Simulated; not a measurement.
# C2H7Si2: atomisation energy, by script

Aim: an atomisation energy, for C2H7Si2, run from a script. SMILES: C=C[SiH][SiH3].

Program: the Python package of the program. Level of theory: MP2/cc-pVDZ. These are calculated values, not measurements.

## 1. Starting point

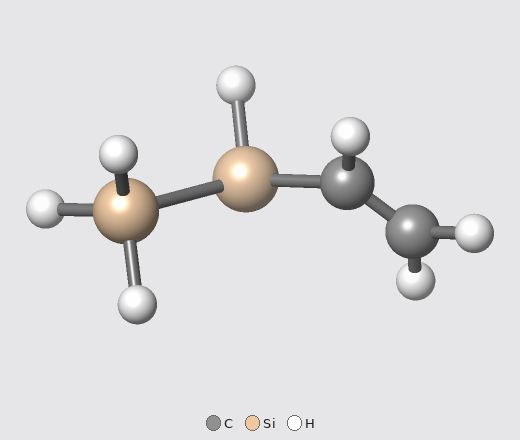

The structure that the script starts from, seen from a chosen angle (carbon grey, silicon light orange, hydrogen white).

The script holds or builds the structure itself.

## 2. The code

The input, c2h7si2_tae.py:

```python
"""Atomisation energy of C2H7Si2 at the given geometry."""

from collections import Counter

import dft as az


def energy_of(molecule, charge=0, unpaired=0):
    calc = molecule.calculation().basis(gaussian="cc-pVDZ").correlation("mp2")
    if charge:
        calc = calc.charge(charge)
    if unpaired:
        calc = calc.spin("collinear", total=unpaired)
    report = calc.run().report
    if report["published_state_doubts"]:
        print("  doubts:", report["published_state_doubts"])
    return report["free_energy_ev"]

GEOMETRY = """
C    -0.92300    1.94960    0.84670
C     0.02100    1.11640    0.64980
Si   -0.15000   -0.70340    0.73820
Si    0.48120   -1.69560   -1.25860
H    -1.98650    1.68350    1.04960
H    -0.78550    3.07870    0.75820
H     1.04990    1.48740    0.43190
H     0.80130   -1.18840    1.83480
H    -0.52050   -1.23140   -2.27830
H     1.80100   -1.36980   -1.63680
H     0.27650   -3.18390   -1.11510
"""


def main() -> None:
    c2h7si2 = az.Crystal.molecule()
    for line in GEOMETRY.strip().splitlines():
        symbol, *xyz = line.split()
        c2h7si2 = c2h7si2.atom(symbol, [float(v) for v in xyz])

    # unpaired electrons of the ground-state atoms
    unpaired = {"C": 2, "Si": 2, "H": 1}
    counts = Counter(site.symbol for site in c2h7si2.cartesian_sites)
    atom_energy = {s: energy_of(az.Crystal.molecule().atom(s, (0, 0, 0)), 0, unpaired[s]) for s in counts}
    whole = energy_of(c2h7si2, 0, 1)
    for s, e in atom_energy.items():
        print(f"{s:2s} x{counts[s]}  {e:14.5f} eV")
    print(f"C2H7Si2: {whole:.5f} eV")
    split = sum(counts[s] * e for s, e in atom_energy.items()) - whole
    print(f"atomisation energy (no zero-point term): {split:.3f} eV, {split / sum(counts.values()):.3f} eV an atom")


if __name__ == "__main__":
    main()
```

## 3. The input behind the calls

The engine receives this input (first run):

```yaml
crystal:
  periodic: [false, false, false]
  atoms:
    - { symbol: C, position_ang: [0.0, 0.0, 0.0] }
basis:
  gaussian:
    orbitals: cc-pVDZ
magnetization:
  spin_polarized: true
  initial_magnetization: 2.0
correlation:
  method: mp2
```

## 4. Running it

Command:

```console
python c2h7si2_tae.py
```

What it wrote:

```text
C  x2     -1026.91171 eV
Si x2     -7861.23376 eV
H  x7       -13.58606 eV
C2H7Si2: -17906.45099 eV
atomisation energy (no zero-point term): 35.058 eV, 3.187 eV an atom
```

Run time: 7.5 s. Hardware: 1 thread of Arm Neoverse V1, shared host; peak memory 0.26 GiB.

## 5. Inputs of later runs

The engine's inputs for the other runs:

Run 2, against run 1:

```diff
@@ -4 +4 @@
-    - { symbol: C, position_ang: [0.0, 0.0, 0.0] }
+    - { symbol: Si, position_ang: [0.0, 0.0, 0.0] }
```

Run 3, against run 1:

```diff
@@ -4 +4 @@
-    - { symbol: C, position_ang: [0.0, 0.0, 0.0] }
+    - { symbol: H, position_ang: [0.0, 0.0, 0.0] }
@@ -10 +10 @@
-  initial_magnetization: 2.0
+  initial_magnetization: 1.0
```

Run 4, against run 1:

```diff
@@ -4 +4,11 @@
-    - { symbol: C, position_ang: [0.0, 0.0, 0.0] }
+    - { symbol: C, position_ang: [-0.923, 1.9496, 0.8467] }
+    - { symbol: C, position_ang: [0.021, 1.1164, 0.6498] }
+    - { symbol: Si, position_ang: [-0.15, -0.7034, 0.7382] }
+    - { symbol: Si, position_ang: [0.4812, -1.6956, -1.2586] }
+    - { symbol: H, position_ang: [-1.9865, 1.6835, 1.0496] }
+    - { symbol: H, position_ang: [-0.7855, 3.0787, 0.7582] }
+    - { symbol: H, position_ang: [1.0499, 1.4874, 0.4319] }
+    - { symbol: H, position_ang: [0.8013, -1.1884, 1.8348] }
+    - { symbol: H, position_ang: [-0.5205, -1.2314, -2.2783] }
+    - { symbol: H, position_ang: [1.801, -1.3698, -1.6368] }
+    - { symbol: H, position_ang: [0.2765, -3.1839, -1.1151] }
@@ -10 +20 @@
-  initial_magnetization: 2.0
+  initial_magnetization: 1.0
```

## 6. The engine's runs

From the records of these 4 runs:

```
run   system  unpaired or total moment  energy (eV)  <S²>  iterations in all  CPU time (s)
  1        C                         2   -1026.9117  2.01                 31          0.04
  2       Si                         2   -7861.2338  2.01                 36          0.12
  3        H                         1     -13.5861  0.75                  8          0.01
  4  C2H7Si2                         1  -17906.4510  0.76                 43           6.7
```

Totals carry meaning only in balanced differences at one level of theory.

## 7. Results

| quantity | value |
| --- | --- |
| atomisation energy, no zero point | 35.058 eV |
| runs compared | 4 |

In words: Zero-point motion and spin-orbit terms of the atoms are left out, and both would lower it. 35.058 eV from the electronic energies, without the zero-point term. Reading the output:
- The geometry is a force-field or estimated start, not a minimum of this method, and the basis set is short of its limit. All parts are taken at fixed geometry, without zero-point energy.
- The species is open-shell (spin multiplicity 2).
- In double-zeta sets correlated atomisation energies come out some 10 to 15 % low.
- For Al to Cl the sets with a tight d function, cc-pV(X+d)Z, are usual.
